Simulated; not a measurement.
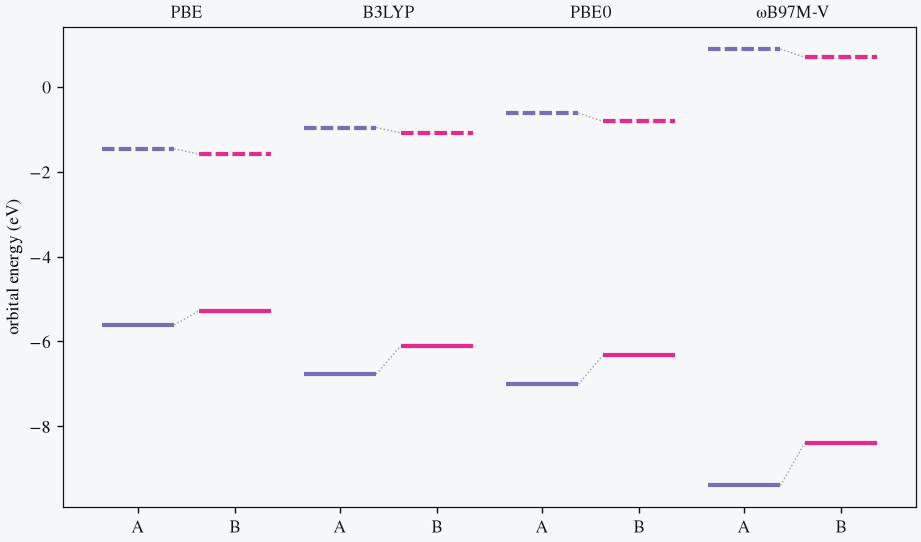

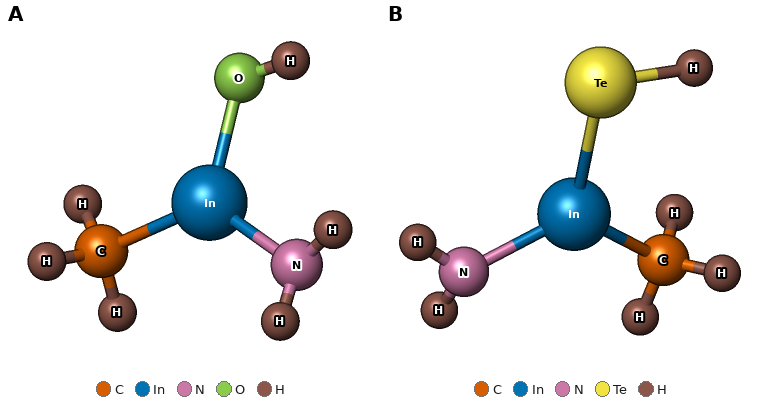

One change: A, CH₆InNO (SMILES [CH3][In]([NH2])[OH]), becomes B, CH₆InNTe (SMILES [CH3][In]([NH2])[TeH]). OH on In is replaced by TeH. HOMO (solid) and LUMO (dashed) computed in def2-TZVPP at PBE0-D4/def2-TZVP geometries, both minima by their frequencies, gas phase. Empty levels above zero depend strongly on the basis.

What does the change do to HOMO and LUMO?

Answer. PBE: the HOMO rises by 0.33 eV, the LUMO falls by 0.12 eV, and the separation goes from 4.15 to 3.70 eV. B3LYP: the HOMO rises by 0.66 eV, the LUMO falls by 0.12 eV, and the separation goes from 5.81 to 5.02 eV. PBE0: the HOMO rises by 0.68 eV, the LUMO falls by 0.18 eV, and the separation goes from 6.38 to 5.52 eV. ωB97M-V: the HOMO rises by 1.00 eV, the LUMO falls by 0.19 eV, and the separation goes from 10.28 to 9.09 eV.

Do the functionals agree on the effect?

Answer. They agree on the direction for both levels; the HOMO shift lies between 0.33 and 1.00 eV and the LUMO shift between −0.19 and −0.12 eV, while the separations themselves differ by up to 6.1 eV between functionals.

Known limits of this run: core potentials past krypton; spin-orbit coupling is left out, and with In and Te it can shift these values.
